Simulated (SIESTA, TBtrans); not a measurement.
# Transport through 1 layer of CaO(001) between Nb(100) leads, first of a series, part 4 of 4

Aim: the trend of the conductance over a series that starts from 1 layer of CaO(001) between Nb(100) leads. The current runs along the third cell vector; the first and last atoms are layers of the leads.

SIESTA 5.4.2 and TBtrans 5.4.2; LDA, numerical atomic orbitals (DZP), PseudoDojo norm-conserving files converted to PSML; Green functions with half-infinite leads (the session's first sound run).

So far, conductance (G₀): step 4 (transmission at zero bias, 15 atoms, case layers 1) 0.697; step 8 (19 atoms, case layers 3) 0.00576; step 10 (20 atoms, case layers 4) 0.00113; step 12 (23 atoms, case layers 5) 6.7e-4; step 14 (24 atoms, case layers 6) 2.0e-4.

## Step 15: The junction at zero bias, 27 atoms, case layers 7

This step: LDA, numerical atomic orbitals (DZP), PseudoDojo norm-conserving files converted to PSML; periodic run of the junction (SIESTA 5.4.2).

System of this step: 7 layers of CaO(001) between Nb(100) leads. The cell holds 27 atoms: 13 Nb, 7 O and 7 Ca. Cell: a = 3.320 Å, b = 3.320 Å, c = 38.960 Å, α = 90.0°, β = 90.0°, γ = 90.0°. Regions: left electrode layer, 4 atoms (4 Nb); scattering region, 19 atoms (5 Nb, 7 O and 7 Ca); right electrode layer, 4 atoms (4 Nb). The structure's axis is c.

Changed here: layers 7.

File DEV.fdf:

```
SystemLabel DEV
NumberOfAtoms 27
NumberOfSpecies 3
%block ChemicalSpeciesLabel
  1 41 Nb
  2 8 O
  3 20 Ca
%endblock ChemicalSpeciesLabel
LatticeConstant 1.0 Ang
%block LatticeVectors
  3.320000 0.000000 0.000000
  0.000000 3.320000 0.000000
  0.000000 0.000000 38.960000
%endblock LatticeVectors
AtomicCoordinatesFormat Ang
%block AtomicCoordinatesAndAtomicSpecies
  0.000000 0.000000 0.830000 1
  1.660000 1.660000 2.490000 1
  0.000000 0.000000 4.150000 1
  1.660000 1.660000 5.810000 1
  0.000000 0.000000 7.470000 1
  1.660000 1.660000 9.130000 1
  1.660000 1.660000 11.330000 2
  0.000000 0.000000 11.330000 3
  0.000000 0.000000 13.770000 2
  1.660000 1.660000 13.770000 3
  1.660000 1.660000 16.210000 2
  0.000000 0.000000 16.210000 3
  0.000000 0.000000 18.650000 2
  1.660000 1.660000 18.650000 3
  1.660000 1.660000 21.090000 2
  0.000000 0.000000 21.090000 3
  0.000000 0.000000 23.530000 2
  1.660000 1.660000 23.530000 3
  1.660000 1.660000 25.970000 2
  0.000000 0.000000 25.970000 3
  1.660000 1.660000 28.170000 1
  0.000000 0.000000 29.830000 1
  1.660000 1.660000 31.490000 1
  0.000000 0.000000 33.150000 1
  1.660000 1.660000 34.810000 1
  0.000000 0.000000 36.470000 1
  1.660000 1.660000 38.130000 1
%endblock AtomicCoordinatesAndAtomicSpecies
XC.Functional LDA
XC.Authors PW92
PAO.BasisSize DZP
PAO.EnergyShift 0.01 Ry
PAO.SplitNorm 0.15
Mesh.Cutoff 300 Ry
ElectronicTemperature 300 K
Spin non-polarized
MaxSCFIterations 200
SCF.MustConverge true
SCF.DM.Tolerance 0.0001
SCF.H.Tolerance 0.001 eV
SCF.Mixer.Method Pulay
SCF.Mixer.Weight 0.05
SCF.Mixer.History 10
WriteMullikenPop 1
%block kgrid.MonkhorstPack
  8 0 0 0.0
  0 8 0 0.0
  0 0 2 0.0
%endblock kgrid.MonkhorstPack
%block TS.Elecs
  Left
  Right
%endblock TS.Elecs
%block TS.Elec.Left
  HS ELEC.TSHS
  DM-init bulk
  chemical-potential Left
  semi-inf-direction -A3
  electrode-position 1
  bulk true
  Eta 0.0001 eV
  Out-of-core true
  tbt.Out-of-core false
%endblock TS.Elec.Left
%block TS.Elec.Right
  HS ELEC.TSHS
  DM-init bulk
  chemical-potential Right
  semi-inf-direction +A3
  electrode-position end -1
  bulk true
  Eta 0.0001 eV
  Out-of-core true
  tbt.Out-of-core false
%endblock TS.Elec.Right
%block TS.ChemPots
  Left
  Right
%endblock TS.ChemPots
%block TS.ChemPot.Left
  mu V/2
  contour.eq
    begin
      C-Left
      T-Left
    end
%endblock TS.ChemPot.Left
%block TS.Contour.C-Left
  part circle
  from -80.0 eV + V/2 to -10 kT + V/2
  points 40
  method g-legendre
%endblock TS.Contour.C-Left
%block TS.Contour.T-Left
  part tail
  from prev to inf
  points 10
  method g-fermi
%endblock TS.Contour.T-Left
%block TS.ChemPot.Right
  mu -V/2
  contour.eq
    begin
      C-Right
      T-Right
    end
%endblock TS.ChemPot.Right
%block TS.Contour.C-Right
  part circle
  from -80.0 eV - V/2 to -10 kT - V/2
  points 40
  method g-legendre
%endblock TS.Contour.C-Right
%block TS.Contour.T-Right
  part tail
  from prev to inf
  points 10
  method g-fermi
%endblock TS.Contour.T-Right
TS.Elecs.Neglect.Principal true
TS.Contours.Eq.Pole 2.5 eV
%block TS.Contours.nEq
  neq
%endblock TS.Contours.nEq
%block TS.Contour.nEq.neq
  part line
  from -|V|/2 - 5 kT to |V|/2 + 5 kT
  delta 0.02 eV
  method mid-rule
%endblock TS.Contour.nEq.neq
Diag.ParallelOverK true
SaveElectrostaticPotential true
DM.UseSaveDM true
SolutionMethod diagon
TS.HS.Save true
```

Command:

```console
> OMP_NUM_THREADS=1 mpirun -n 4 siesta DEV.fdf > s6.scf0.out
```

The program printed:

```text
[...]
initatomlists: Number of atoms, orbitals, and projectors:     27   401   451
siesta: k-grid: Number of k-points = 77
Attempting to read DM from file... Failed...
InitMesh: MESH = 36 x 36 x 432 = 559872
[...]
iscf     Eharris(eV)        E_KS(eV)     FreeEng(eV)     dDmax    Ef(eV) dHmax(eV)
[...]
scf:   29   -32562.565904   -32562.565904   -32562.621139  0.000071 -4.138805  0.001626
   scf:   30   -32562.565905   -32562.565904   -32562.621140  0.000132 -4.138820  0.001893
   scf:   31   -32562.565904   -32562.565904   -32562.621140  0.000043 -4.138819  0.002065
   scf:   32   -32562.565903   -32562.565904   -32562.621141  0.000069 -4.138840  0.000724
[...]
SCF Convergence by DM+H criterion
max |DM_out - DM_in|         :     0.0000689729
max |H_out - H_in|      (eV) :     0.0007235821
SCF cycle converged after 32 iterations
siesta:         Total =  -32562.565904
siesta:         Fermi =      -4.138840
Job completed
```

Wall time 2.9 min (4 MPI ranks of Arm Neoverse V2, shared host); peak memory 1.3 GiB.

The potential energy less E_F, planar mean oscillates, so the rows of the table below give means over windows of 5 Å about each position, cut where the curve ends. Its first 14 maxima inside the range that stand out by 2 % of the span (Å: eV): 1.7: -5.91, 3.3: -5.82, 5.0: -5.89, 6.7: -5.93, 8.3: -5.97, 10.3: -2.68, 12.6: -2.77, 15.0: -2.59, 17.4: -2.51, 19.9: -2.54, 22.4: -2.62, 24.7: -2.74, 27.1: -2.65, 28.9: -6.09. Its first 14 minima: 0.8: -23.9, 2.4: -23.7, 4.1: -24.0, 5.9: -23.8, 7.4: -23.4, 9.1: -24.2, 11.3: -23.5, 13.8: -23.8, 16.2: -23.7, 18.6: -23.3, 21.1: -23.8, 23.5: -23.9, 26.0: -23.8, 28.2: -23.9.

Electrostatic, planar mean. The potential energy less E_F, planar mean by z; means over each step:

```csv
z (Å),"potential energy less E_F, planar mean (eV)"
0,-14.0
5,-14.0
10,-11.9
15,-10.1
20,-10.0
25,-10.2
30,-14.0
35,-13.9
```

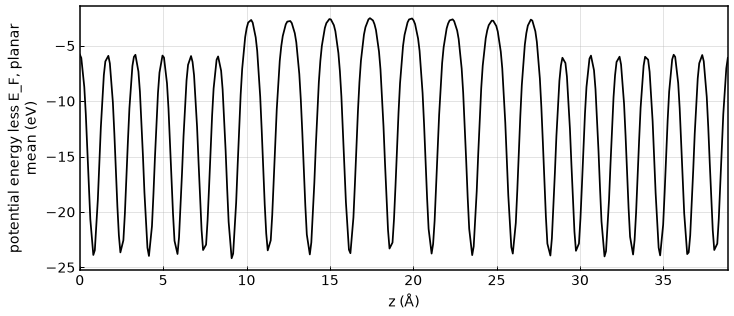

Potential energy less E_F, planar mean against z.

Counted from each run's Fermi level, the end layer's on-site energies lie 0.010 eV from those of the bulk electrode, a small step on average. The largest force on an atom between the electrode layers is 2.4 eV/Å, so this geometry lies well off its minimum at this level.

## Step 16: Transmission at zero bias, 27 atoms, case layers 7

This step: LDA, numerical atomic orbitals (DZP), PseudoDojo norm-conserving files converted to PSML; Hamiltonian of the periodic cell between leads' self-energies (TBtrans 5.4.2).

File TBT.fdf:

```
TS.Voltage 0 eV
TBT.HS DEV.TSHS
%block TBT.k
  16 0 0 0.0
  0 16 0 0.0
  0 0 1 0.0
%endblock TBT.k
%block TBT.Contour.line
  from -1.02 eV to 1.02 eV
  delta 0.04 eV
  method mid-rule
%endblock TBT.Contour.line
TBT.T.Bulk true
TBT.DOS.Gf true
TBT.T.Eig 0
TBT.Elecs.Eta 0.0001 eV
%include DEV.fdf
```

Command:

```console
> OMP_NUM_THREADS=1 mpirun -n 4 tbtrans TBT.fdf > s6.tbt0.out
```

The program printed:

```text
[set-up: chosen lines alone; mixer, timer, moment and ruler lines and repeats of a warning are left out throughout]
                           *  WELCOME TO TBtrans  *
reinit: Reading from file TBT.fdf
reinit: System Label: DEV
tbt: Number of transport k-points = 130
tbt: Electronic temperature (reference)             =  300.0000 K
tbt: No applied bias
tbt:           >> Electrodes <<
tbt: >> Left
tbt:   Chemical shift                               =    0.000000 eV
tbt:   Electronic temperature                       =  300.000000 K
[...]
tbt:   Chemical shift                               =    0.000000 eV
tbt:   Electronic temperature                       =  300.000000 K
tbt:   Electrode self-energy imaginary Eta          =  0.1000E-03 eV
ts:              >> TBtrans contour <<
 Left principal cell is perfect!
 Right principal cell is perfect!
Region (19): [A]-device
  [ 5 -- 23 ]
  [ 1 -- 4 ]
  [ 24 -- 27 ]
  [ 20 -- 23 ]
Region (4): [TRI] device region
tbt: [memory] sum of electrode and sparse: 10.122 MB
tbt: Estimated file size of DEV.TBT.nc: 10.228 MB
[...]
Currents (ensure entire Fermi function window):
Left -> Right, V [V] / I [A]:  0.00000     V /  0.00000     A
Left -> Right, V [V] / P [W]:  0.00000     V /  0.00000     W
```

Wall time 81 s (4 MPI ranks); peak memory 0.26 GiB.

One spin. Table of transmission by energy, zero at the Fermi level:

```csv
energy (eV),transmission
-1.000,2.6e-7
-0.880,2.3e-7
-0.760,4.1e-7
-0.640,9.4e-7
-0.520,2.9e-6
-0.400,1.2e-6
-0.280,1.8e-6
-0.160,4.4e-6
-0.040,9.8e-6
0.000,2.7e-5
0.040,1.4e-4
0.160,3.1e-4
0.200,0.00492
0.280,4.7e-4
0.400,8.6e-5
0.520,1.5e-4
0.560,0.0175
0.640,0.00259
0.760,0.0151
0.880,0.00599
1.000,0.00729
```

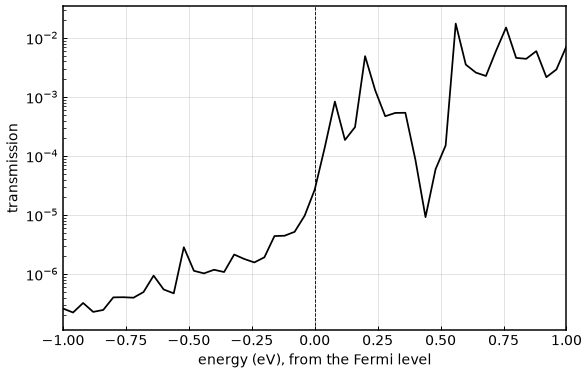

Transmission against energy.

The conductance is 9.3e-5 G0, 1.3e-4 times that of the case layers 1. That is a thermal mean; T at the Fermi level itself gives 2.7e-5 G0. Per area that is a resistance of 15.3 Ω µm².

## Step 17: Comparing the runs

The runs compared:

```csv
case,conductance (G₀)
layers 1,0.6966
layers 2,0.09192
layers 3,0.005761
layers 4,0.001129
layers 5,6.73e-4
layers 6,2.00e-4
layers 7,9.28e-5
```

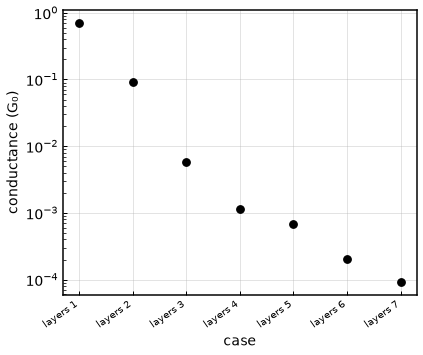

The series as plots.

The runs together. Table of transmission by energy, zero at the Fermi level:

```csv
energy (eV),layers 1,layers 2,layers 3,layers 5,layers 6,layers 7
-1.000,0.214,0.00893,4.1e-4,6.3e-6,1.0e-6,2.6e-7
-0.800,0.270,0.0103,8.2e-4,1.5e-5,2.2e-6,4.0e-7
-0.600,0.297,0.0164,9.7e-4,1.0e-5,3.1e-6,5.5e-7
-0.400,0.446,0.0234,0.00204,4.2e-5,7.0e-6,1.2e-6
-0.200,0.617,0.0263,0.00157,4.1e-5,8.3e-6,1.9e-6
-0.040,0.713,0.0782,0.00168,1.9e-4,6.2e-5,9.8e-6
0.000,0.693,0.0796,0.00367,3.5e-4,7.9e-5,2.7e-5
0.040,0.692,0.112,0.0197,0.00242,6.9e-4,1.4e-4
0.080,0.696,0.167,0.00442,6.0e-4,3.2e-4,8.4e-4
0.200,0.532,0.161,0.00336,0.00390,0.00371,0.00492
0.400,0.398,0.0340,0.00733,2.6e-4,1.1e-4,8.6e-5
0.440,0.513,0.0269,7.5e-4,5.3e-5,1.4e-5,9.2e-6
0.560,0.430,0.0253,0.00304,0.0170,0.0222,0.0175
0.600,0.437,0.0266,0.0188,0.00653,0.00466,0.00354
0.800,0.412,0.0222,0.0295,0.00208,0.00189,0.00460
0.880,0.374,0.0435,0.00721,0.00955,0.0121,0.00599
1.000,0.301,0.0688,0.00678,0.00731,0.00527,0.00729
```

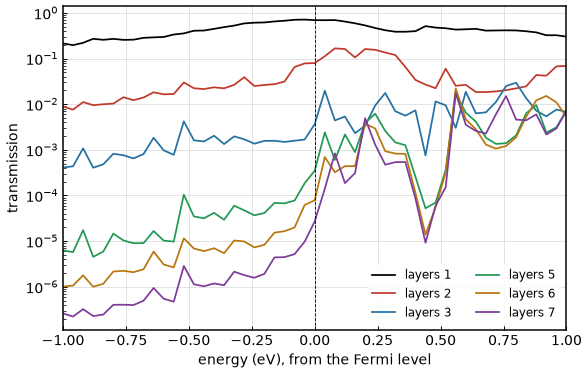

Transmission, plotted against energy.

## Step 18: Trend over the series

This step: conductance over a series of junctions (SIESTA post-processed).

The members are gathered to read the trend.

Table of conductance by layers:

```csv
layers,"conductance (G0 = 2e²/h, a cell)"
1.00,0.697
2.00,0.0919
3.00,0.00576
4.00,0.00113
5.00,6.7e-4
6.00,2.0e-4
7.00,9.3e-5
```

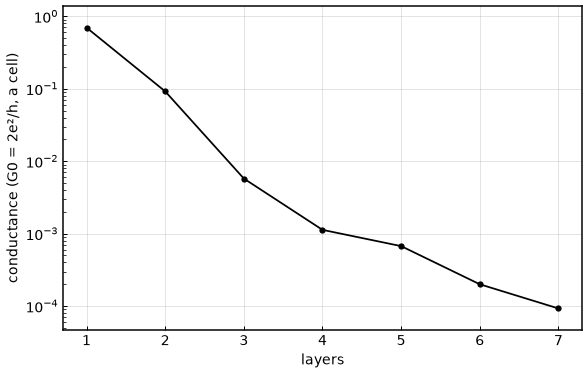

Conductance, plotted against layers.

## Step 19: Outcome

```
conductance, layers 1 : 0.697 G₀
conductance, layers 7 : 9.3e-5 G₀
```

In words: The conductance goes from 0.697 to 9.3e-5 G0 as the number of layers goes from 1 to 7, falling at every step. Narrow spikes of T(E) on this mesh rule some members, so no decay constant is fitted. In the case layers 1 the junction passes 25 % of what the lead's channels allow. The geometry stands as built, unrelaxed; at zero bias the first case bears forces up to 1.6 eV/Å on atoms away from the electrode layers. In the case layers 6 T(E) doesn't run one way near the Fermi level; it lies from 2.0e-5 to 6.9e-4 within 0.08 eV. The transverse mesh and the energy step were not refined, so the conductance is not shown to be converged. The film is strained to the lead's lattice, with one termination and registry. Of the session's 22 records, 6 are not shown: repeated electrode runs and relaxations, cycles of the same form as earlier ones, some side tests of settings, or summaries that rest on unsound runs.

[Logs are printed without paths, hosts, clocks, repeated set-up lines and the standing remarks that a program may print on its own settings, such as how far it seeks lower states.]

[Hosts, paths, dates, database ids (printed as entryN), source tags and the programs' standing remarks are cut or masked in the printed files.]

[The hand estimate by Mott's formula is printed only where it lies within 25 % of the full integral.]
